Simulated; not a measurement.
# Rings in amorphous germanium

Amorphous germanium at 5.13 g/cm³. 61 atoms were melted at 3500 K with Tersoff's potential (1989) and cooled to 100 K at 5 K/ps. After that cell and atoms were relaxed with PBEsol.

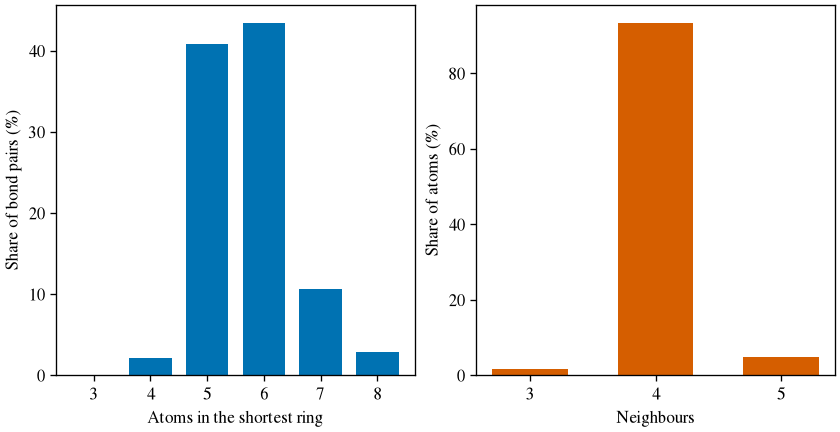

For every two bonds that meet at an atom, the left panel takes the smallest closed loop of bonds that runs through both. In crystalline silicon, germanium and diamond this is always a ring of six. Here 43 % of the pairs close in six atoms, 41 % in five and 11 % in seven. 93 % of the atoms have four neighbours, 5 % five and 2 % three. Odd rings can't occur in a diamond lattice, so they measure how far the network is from a crystal.

Values given without a source come from calculations.

Measured cost: 2.5 min on 4 threads of Arm Neoverse V2, shared host (cell relaxation, PBEsol, Ge, 61 atoms, k-mesh 1×1×1, cutoff 420 eV).
